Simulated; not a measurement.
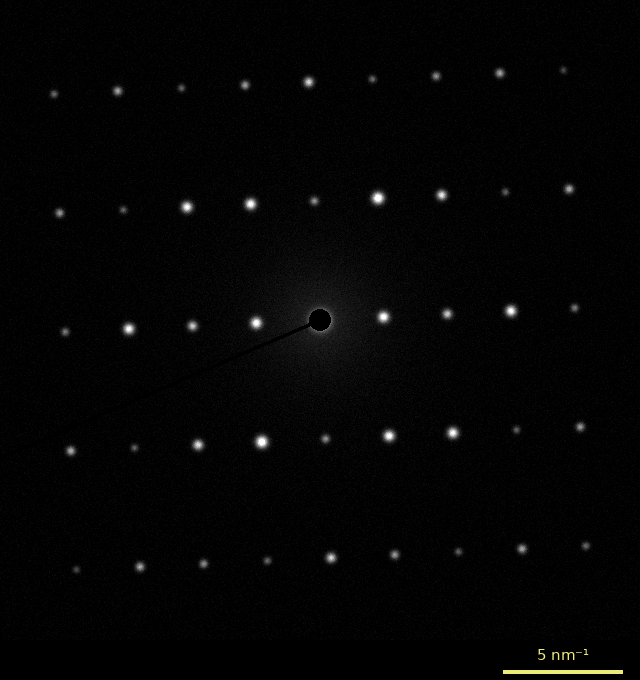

Simulated selected-area electron diffraction pattern (80 kV, kinematic approximation, thin crystal, B = 0.5 Å² for all atoms).

Phase: RaGaSiH, space group P3m1 (No. 156), a = 4.294 Å, c = 5.322 Å (hexagonal axes). Structure: the geometry relaxed at fixed volume with the program, DFT PBEsol, scalar-relativistic, plane waves, PAW; the starting structure was generated, so it need not be a known form of this composition.

```cif
data_structure
_symmetry_space_group_name_H-M 'P3m1'
_symmetry_Int_Tables_number 156
_cell_length_a 4.2937
_cell_length_b 4.2937
_cell_length_c 5.3220
_cell_angle_alpha 90.000
_cell_angle_beta 90.000
_cell_angle_gamma 120.000
_cell_volume 84.97
loop_
_atom_site_label
_atom_site_type_symbol
_atom_site_symmetry_multiplicity
_atom_site_Wyckoff_symbol
_atom_site_fract_x
_atom_site_fract_y
_atom_site_fract_z
_atom_site_occupancy
Ra1 Ra 1 a 0.00000 0.00000 0.00520 1
Ga1 Ga 1 c 0.66667 0.33333 0.54021 1
Si1 Si 1 b 0.33333 0.66667 0.46288 1
H1 H 1 c 0.66667 0.33333 0.86541 1
```

> Determine the zone axis from the geometry of the pattern.

The spots form a rectangular net whose two shortest vectors correspond to d = 3.72 Å and 1.99 Å, 90.0° apart. They index as 0 -1 0 and -2 1 1, so the zone axis is ±[102] (or an equivalent direction of <102>).

> List the strongest reflections.

Strongest reflections with d > 0.80 Å, one of each family (|F|² from tabulated Gaussian fits of the electron scattering factors, times a small damping for the curvature of the Ewald sphere):

```
    hkl  d (Å)  I (strongest = 100)
2 -2 -1  1.755                  100
  0 1 0  3.718                   63
 2 0 -1  1.755                   62
  0 3 0  1.239                   57
 2 1 -1  1.359                   55
2 -3 -1  1.359                   34
```

The PBEsol fixed-volume relaxation behind this (4 atoms in its input) took 15 s (wall time) on 4 threads (processor not recorded). The command was `dft run input.yaml --threads 4 --pin off --max-ram 4096MiB --backend cpu --events-out ev --progress --plain --runs-dir out`. The program was a development build.
